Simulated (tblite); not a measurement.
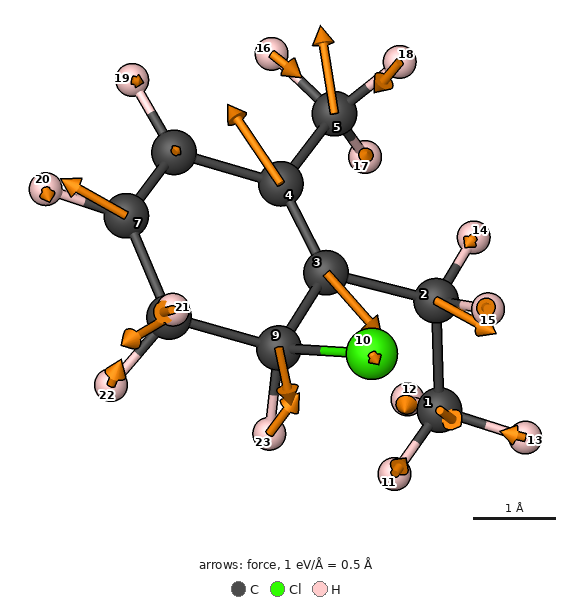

Starting geometry of C9H13Cl with the computed forces as orange arrows. The picture is a ball-and-stick view, seen at a tilt.

All numbers below come from tblite 0.8.0, GFN2-xTB geometry optimisation, gas phase. 

**What follows when this structure is relaxed?**

It isn't relaxed: the largest force vector, on a C atom, is 2.53 eV/Å. The final displacements have little in common with the starting forces (cosine between the two patterns 0.11). Over 94 geometry steps the energy falls by 0.783 eV. The atom that moves furthest after the best rigid fit is the Cl atom (1.12 Å). By element the largest moves are Cl 1.12 Å, H 0.95 Å, C 0.33 Å. Some distances before and after: C–H 1.144 → 1.091 Å, C–C 1.298 → 1.345 Å, C–C 1.462 → 1.495 Å, C–C 1.486 → 1.517 Å. Among the angles between lasting bonds that change: C–C–C 127.1° → 120.5°, C–C–C 117.8° → 124.4°, C–C–H 115.3° → 121.9°. Among other motions, torsion angles change about C–C by about 45°, C–C by about 30°, C–C by about 30°.

Cost: the GFN2-xTB geometry optimisation behind this (23 atoms in its input) took 0.8 s of wall time on one thread of Intel Xeon 6975P-C, with a peak memory of 0.18 GiB. The host was shared with other jobs, which can slow a run.
